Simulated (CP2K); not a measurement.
**GeSiH5 (SMILES [SiH2][GeH3]): U-revPBE-D3(BJ)/TZV2P-MOLOPT-PBE-GTH (core potential)**

Aim: the vertical doublet–quartet gap of GeSiH5 at U-revPBE-D3(BJ)/TZV2P-MOLOPT-PBE-GTH (core potential), from 2 runs. 

Program for the calculation: CP2K 2026.2.

1 further run of the same task is left out (set aside as unsound or not needed).

## 1. The molecule

GeSiH5: 7 atoms, total charge 0, spin state doublet. SMILES: `[SiH2][GeH3]`. The shape is that of a PBE0-D4/def2-TZVP optimisation.

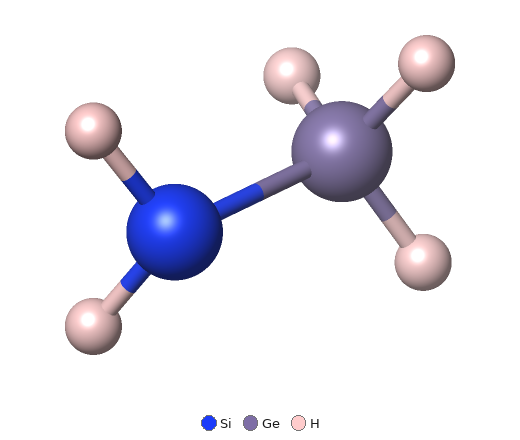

Viewed from a chosen angle; silicon blue, germanium purple, hydrogen pink.

## 2. The energy at U-revPBE-D3(BJ)/TZV2P-MOLOPT-PBE-GTH (core potential)

gas.inp

```
&GLOBAL
 PROJECT_NAME gas
 RUN_TYPE ENERGY
 PRINT_LEVEL MEDIUM
&END GLOBAL

&FORCE_EVAL
 METHOD Quickstep
 &DFT
  BASIS_SET_FILE_NAME BASIS_MOLOPT_UZH
  POTENTIAL_FILE_NAME POTENTIAL_UZH
  CHARGE 0
  MULTIPLICITY 2
  LSD T
  &QS
   METHOD GPW
   EPS_DEFAULT 1.0E-10
  &END QS
  &MGRID
   CUTOFF 400
   REL_CUTOFF 50
   NGRIDS 4
  &END MGRID
  &POISSON
   PERIODIC NONE
   POISSON_SOLVER MULTIPOLE
  &END POISSON
  &SCF
   SCF_GUESS ATOMIC
   EPS_SCF 1.0E-05
   MAX_SCF 40
   &OT ON
    MINIMIZER DIIS
    PRECONDITIONER FULL_ALL
   &END OT
   &OUTER_SCF
    EPS_SCF 1.0E-05
    MAX_SCF 2
   &END OUTER_SCF
  &END SCF
  &XC
   &XC_FUNCTIONAL
    &PBE
     PARAMETRIZATION REVPBE
    &END PBE
   &END XC_FUNCTIONAL
   &VDW_POTENTIAL
    POTENTIAL_TYPE PAIR_POTENTIAL
    &PAIR_POTENTIAL
     TYPE DFTD3(BJ)
     PARAMETER_FILE_NAME dftd3.dat
     REFERENCE_FUNCTIONAL revPBE
     R_CUTOFF 15
    &END PAIR_POTENTIAL
   &END VDW_POTENTIAL
  &END XC
  ! extra output
  &PRINT
   &MOMENTS
    PERIODIC F
    REFERENCE COM
    MAX_MOMENT 1
   &END MOMENTS
   &MO_CUBES
    NLUMO 2
    NHOMO -1
    WRITE_CUBE F
   &END MO_CUBES
   &HIRSHFELD OFF
   &END HIRSHFELD
  &END PRINT
 &END DFT
 &SUBSYS
  &CELL
   ABC [angstrom] 10.2 10.7 9.6
   PERIODIC NONE
  &END CELL
  &COORD
   Si    -0.094700    -1.423600    -0.163400
   Ge     0.288700     0.914700    -0.097700
   H      0.173200    -2.103400     1.133900
   H     -1.456400    -1.784700    -0.645400
   H      0.037100     1.517100    -1.489000
   H     -0.633800     1.622900     0.913200
   H      1.746900     1.189100     0.302700
  &END COORD
  &TOPOLOGY
   &CENTER_COORDINATES
   &END CENTER_COORDINATES
  &END TOPOLOGY
  &KIND Si
   BASIS_SET TZV2P-MOLOPT-PBE-GTH-q4
   POTENTIAL GTH-PBE-q4
  &END KIND
  &KIND Ge
   BASIS_SET TZV2P-MOLOPT-PBE-GTH-q4
   POTENTIAL GTH-PBE-q4
  &END KIND
  &KIND H
   BASIS_SET TZV2P-MOLOPT-PBE-GTH-q1
   POTENTIAL GTH-PBE-q1
  &END KIND
 &END SUBSYS
&END FORCE_EVAL
```

Launch:

```
OMP_NUM_THREADS=1 cp2k.psmp -i gas.inp -o gas.out
```

Standard output:

```text
CP2K| version string:                                       CP2K version 2026.2
[...]
 GLOBAL| Method name                                                        CP2K
[...]
 GLOBAL| Run type                                                         ENERGY
[...]
 DFT| Spin unrestricted (spin-polarized) Kohn-Sham calculation               UKS
 DFT| Multiplicity                                                             2
[...]
 DFT| Charge                                                                   0
[...]
 FUNCTIONAL| PBE:
[...]
 QS| Method:                                                                 GPW
[...]
 QS| Density cutoff [a.u.]:                                                200.0
[...]
 QS| Relative density cutoff [a.u.]:                                        25.0
[...]
                             - Atoms:                                          7
[...]
                             - Spherical basis functions:                    128
[...]
 Number of electrons:                                                          7
[...]
     1 OT DIIS     0.15E+00    2.4     0.04886257       -10.1750493831 -1.02E+01
[...]
    11 OT DIIS     0.15E+00    2.6     0.00000681       -10.7504950423 -7.41E-08
  *** SCF run converged in    11 steps ***
[...]
  Overlap energy of the core charge distribution:               0.00000191590662
  Self energy of the core charge distribution:                -25.64142222852397
  Core Hamiltonian energy:                                      6.49924930071535
  Hartree energy:                                              12.47896477041811
  Exchange-correlation energy:                                 -4.07642174844809
  Dispersion energy:                                           -0.01086705233477
  Total energy:                                               -10.75049504226675
[...]
                     Mulliken Population Analysis
 #  Atom  Element  Kind  Atomic population (alpha,beta) Net charge  Spin moment
       1     Si       1         2.298880     1.396474     0.304646     0.902406
       2     Ge       2         1.941889     1.906898     0.151213     0.034991
       3     H        3         0.539446     0.527582    -0.067028     0.011863
       4     H        3         0.539554     0.527607    -0.067161     0.011946
       5     H        3         0.550080     0.554798    -0.104879    -0.004718
       6     H        3         0.579999     0.531871    -0.111870     0.048128
       7     H        3         0.550152     0.554770    -0.104922    -0.004617
 # Total charge and spin        7.000000     6.000000     0.000000     1.000000
[...]
  Dipole moment [Debye]
    X=  0.2566234E-01 Y=  0.6198228E-01 Z= -0.6390975E-02  Total=      0.0673885
[...]
 WARNING : did not converge in ot_eigensolver
 number of iterations          299  exceeded maximum
 current gradient / target gradient   2.2385261785555084E-004  /    1.0000000000000001E-005
[...]
 WARNING : did not converge in ot_eigensolver
 number of iterations          299  exceeded maximum
 current gradient / target gradient   1.3739612869600066E-005  /    1.0000000000000001E-005
[...]
 HOMO - LUMO gap [eV] :    3.966775
 ENERGY| Total FORCE_EVAL ( QS ) energy [hartree]            -10.750495042266746
[...]
```

Wall time 34 s (1 thread of AMD EPYC 9R45 (Zen 5), shared host); peak memory 1.1 GiB.

## 3. The quartet

calc.inp

```
&GLOBAL
    PROJECT calc
    RUN_TYPE ENERGY
    PRINT_LEVEL MEDIUM
&END GLOBAL
&FORCE_EVAL
    METHOD QUICKSTEP
    &DFT
        BASIS_SET_FILE_NAME BASIS_MOLOPT_UZH
        POTENTIAL_FILE_NAME POTENTIAL_UZH
        MULTIPLICITY 4
        UNRESTRICTED_KOHN_SHAM T
        &QS
            METHOD GPW
            EPS_DEFAULT 1.0E-10
        &END QS
        &MGRID
            CUTOFF 400
            REL_CUTOFF 50
            NGRIDS 4
        &END MGRID
        &POISSON
            PERIODIC NONE
            POISSON_SOLVER MULTIPOLE
        &END POISSON
        &SCF
            SCF_GUESS ATOMIC
            EPS_SCF 1.0E-05
            MAX_SCF 40
            &OT
                MINIMIZER DIIS
                PRECONDITIONER FULL_ALL
            &END OT
            &OUTER_SCF
                EPS_SCF 1.0E-05
                MAX_SCF 2
            &END OUTER_SCF
        &END SCF
        &XC
            &XC_FUNCTIONAL
                &PBE
                    PARAMETRIZATION REVPBE
                &END PBE
            &END XC_FUNCTIONAL
            &VDW_POTENTIAL
                POTENTIAL_TYPE PAIR_POTENTIAL
                &PAIR_POTENTIAL
                    TYPE DFTD3(BJ)
                    PARAMETER_FILE_NAME dftd3.dat
                    REFERENCE_FUNCTIONAL revPBE
                    R_CUTOFF 15
                &END PAIR_POTENTIAL
            &END VDW_POTENTIAL
        &END XC
        &PRINT
            &MOMENTS
                PERIODIC F
                REFERENCE COM
                MAX_MOMENT 1
            &END MOMENTS
            &MO_CUBES
                NLUMO 2
                NHOMO -1
                WRITE_CUBE F
            &END MO_CUBES
            &HIRSHFELD OFF
            &END HIRSHFELD
        &END PRINT
    &END DFT
    &SUBSYS
        &CELL
            ABC 10.2 10.7 9.6
            PERIODIC NONE
        &END CELL
        &COORD
            UNIT bohr
            Si    -0.1789571    -2.6902141    -0.3087812
            Ge     0.5455639     1.7285325    -0.1846262
            H      0.3273006    -3.9748499     2.1427605
            H     -2.7521971    -3.3725942    -1.2196292
            H      0.0701088     2.8669035    -2.8138022
            H     -1.1977084     3.0668365     1.7256979
            H      3.3011626     2.2470733     0.5720201
        &END COORD
        &TOPOLOGY
            &CENTER_COORDINATES
            &END CENTER_COORDINATES
        &END TOPOLOGY
        &KIND Si
            BASIS_SET TZV2P-MOLOPT-PBE-GTH-q4
            POTENTIAL GTH-PBE-q4
        &END KIND
        &KIND Ge
            BASIS_SET TZV2P-MOLOPT-PBE-GTH-q4
            POTENTIAL GTH-PBE-q4
        &END KIND
        &KIND H
            BASIS_SET TZV2P-MOLOPT-PBE-GTH-q1
            POTENTIAL GTH-PBE-q1
        &END KIND
    &END SUBSYS
&END FORCE_EVAL
```

Launch:

```
OMP_NUM_THREADS=1 cp2k.psmp -i calc.inp -o calc.out
```

Standard output (excerpt; [...] marks lines left out):

```text
CP2K| version string:                                       CP2K version 2026.2
[...]
 GLOBAL| Method name                                                        CP2K
[...]
 GLOBAL| Run type                                                         ENERGY
[...]
 DFT| Spin unrestricted (spin-polarized) Kohn-Sham calculation               UKS
 DFT| Multiplicity                                                             4
[...]
 DFT| Charge                                                                   0
[...]
 FUNCTIONAL| PBE:
[...]
 QS| Method:                                                                 GPW
[...]
 QS| Density cutoff [a.u.]:                                                200.0
[...]
 QS| Relative density cutoff [a.u.]:                                        25.0
[...]
                             - Atoms:                                          7
[...]
                             - Spherical basis functions:                    128
[...]
 Number of electrons:                                                          8
[...]
     1 OT DIIS     0.15E+00    2.4     0.04788509        -9.9032018915 -9.90E+00
[...]
     9 OT DIIS     0.15E+00    2.6     0.00000774       -10.5172651077 -1.28E-06
  *** SCF run converged in     9 steps ***
[...]
  Overlap energy of the core charge distribution:               0.00000191590682
  Self energy of the core charge distribution:                -25.64142222852397
  Core Hamiltonian energy:                                      6.63354591774683
  Hartree energy:                                              12.56755419890447
  Exchange-correlation energy:                                 -4.06607785933689
  Dispersion energy:                                           -0.01086705240495
  Total energy:                                               -10.51726510770768
[...]
                     Mulliken Population Analysis
 #  Atom  Element  Kind  Atomic population (alpha,beta) Net charge  Spin moment
       1     Si       1         2.616277     1.088200     0.295523     1.528077
       2     Ge       2         2.384714     1.512796     0.102491     0.871918
       3     H        3         0.602341     0.453450    -0.055791     0.148892
[...]
  Dipole moment [Debye]
    X= -0.3897182E-01 Y=  0.1157363E+00 Z=  0.2798705E-01  Total=      0.1252876
[...]
 HOMO - LUMO gap [eV] :    1.221742
 ENERGY| Total FORCE_EVAL ( QS ) energy [hartree]            -10.517265107707681
[...]
```

Wall time 2.2 min (1 thread of AMD EPYC 9R45 (Zen 5), shared host); peak memory 1.1 GiB.

## 4. What came out

Level: U-revPBE-D3(BJ)/TZV2P-MOLOPT-PBE-GTH (core potential).

| quantity | value |
| --- | --- |
| doublet: total energy | -10.75050 Eh |
| doublet: dipole moment | 0.07 D |
| doublet: HOMO energy (highest over α and β) | -5.22 eV |
| doublet: LUMO energy (lowest over α and β) | -3.31 eV |
| doublet: dispersion energy | -28.53 kJ/mol |
| doublet: ⟨S²⟩ | 0.755 |
| quartet: total energy | -10.51727 Eh |
| quartet: dipole moment | 0.13 D |
| quartet: HOMO energy (highest over α and β) | -1.28 eV |
| quartet: dispersion energy | -28.53 kJ/mol |
| quartet: ⟨S²⟩ | 3.755 |
| vertical energy of the quartet above the doublet | 6.347 eV |

At this shape the quartet lies 6.35 eV (612 kJ/mol) above the doublet.
